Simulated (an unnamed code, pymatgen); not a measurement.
# Indexing a powder pattern

The list is the powder pattern of one crystalline phase, taken with Cu Kα (mean) X-rays, λ = 1.54184 Å. Its formula is Pb2S2Mg2.94.

The pattern is calculated, not measured: kinematic powder X-ray diffraction, neutral independent atoms without anomalous dispersion, Lorentz-polarisation factor of an unpolarised beam without monochromator (pymatgen; no thermal factor). In this Laue class inequivalent planes fall at the same angle; a line is named by one strong member, which may differ between radiations. Listed are lines of intensity 0.1 or more between 5° and 75°.

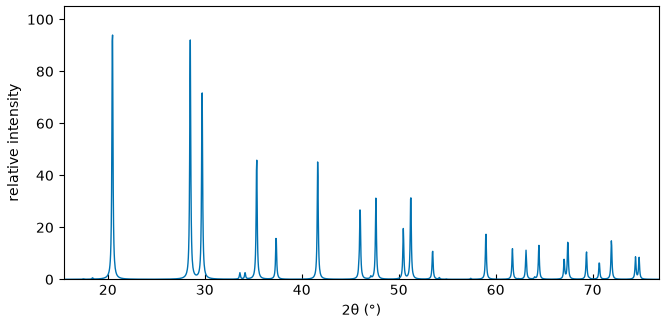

| 2θ (°) | I |
| --- | --- |
| 17.466 | 0.2 |
| 18.430 | 0.5 |
| 20.479 | 100.0 |
| 28.504 | 92.9 |
| 29.726 | 74.4 |
| 33.625 | 2.5 |
| 34.158 | 2.5 |
| 35.203 | 0.3 |
| 35.355 | 47.4 |
| 37.360 | 16.6 |
| 41.652 | 46.1 |
| 45.901 | 2.1 |
| 46.023 | 27.4 |
| 47.130 | 0.9 |
| 47.653 | 31.5 |
| 50.479 | 19.3 |
| 51.246 | 33.4 |
| 53.498 | 11.4 |
| 54.192 | 0.6 |
| 54.922 | 0.1 |
| 57.427 | 0.4 |
| 58.993 | 18.0 |
| 61.729 | 11.8 |
| 62.364 | 0.1 |
| 63.132 | 11.1 |
| 64.029 | 0.7 |
| 64.457 | 13.1 |
| 67.065 | 7.5 |
| 67.446 | 14.9 |
| 69.364 | 10.8 |
| 69.646 | 0.3 |
| 70.687 | 6.7 |
| 71.942 | 15.1 |
| 74.335 | 0.1 |
| 74.426 | 8.4 |
| 74.791 | 8.4 |

**Task.** Index the lines, give the cell and say what the absences tell of the space group.

The lines index on hexagonal axes, where 1/d² = 4(h² + hk + k²)/(3a²) + l²/c². Least squares over the listed lines gives 4/(3a²) = 0.033993 and 1/c² = 0.004795 Å⁻².

| 2θ (°) | 1/d² obs | hkl | 1/d² calc |
| --- | --- | --- | --- |
| 17.466 | 0.03879 | 101 | 0.03879 |
| 18.430 | 0.04315 | 003 | 0.04315 |
| 20.479 | 0.05317 | 012 | 0.05317 |
| 28.504 | 0.10198 | 110 | 0.10198 |
| 29.726 | 0.11071 | 104 | 0.11071 |
| 33.625 | 0.14077 | 021 | 0.14077 |
| 34.158 | 0.14513 | 113 | 0.14513 |
| 35.203 | 0.15386 | 015 | 0.15386 |
| 35.355 | 0.15515 | 202 | 0.15515 |
| 37.360 | 0.17260 | 006 | 0.17261 |
| 41.652 | 0.21268 | 024 | 0.21268 |
| 45.901 | 0.25584 | 205 | 0.25584 |
| 46.023 | 0.25713 | 122 | 0.25713 |
| 47.130 | 0.26893 | 107 | 0.26893 |

(The table shows the first 14 lines; the rest index alike.) Cell: a = 6.2629 Å, c = 14.4419 Å; volume 490.6 Å³.

All indices obey -h+k+l=3n, so the lattice is rhombohedrally centred (R). The space group sets no further condition on zones or rows. Absences alone leave R3, R-3, R32, R3m and R-3m; intensities must choose among them.

In the model, 3 formula units of Pb2S2Mg2.94 fill the cell, 23.4 Å³ a site, density 5.58 g/cm³.

The pattern was computed from this structure, Pb2S2Mg2.94, R-3m (no. 166):

| site | atom | x | y | z | occupancy |
| --- | --- | --- | --- | --- | --- |
| 3b | Pb | 1/3 | 2/3 | 1/6 | 1 |
| 3a | Pb | 0 | 0 | 0 | 1 |
| 6c | S | 1/3 | 2/3 | 0.9520 | 1 |
| 9d | Mg | 5/6 | 1/6 | 1/6 | 0.98 |

A made-up structure: cell and coordinates come from a PBEsol relaxation of a made-up starting structure. For this simulation it was changed by hand, without relaxation: 0.02 of the Mg site 4 is left empty.

Run times and hardware (Mg3Pb2S2), all on 4 threads of Intel Xeon Platinum 8581C at 2.10GHz (Emerald Rapids), shared host:

| program | run | level | atoms | k-mesh | cutoff | wall time |
| --- | --- | --- | --- | --- | --- | --- |
| pymatgen | X-ray powder pattern | – | – | – | – | 1.5 s |
| unnamed code | cell relaxation | PBEsol | 7 | 6×6×6 | 420 eV | 12 s |

[A formula made up here can match a known compound.]
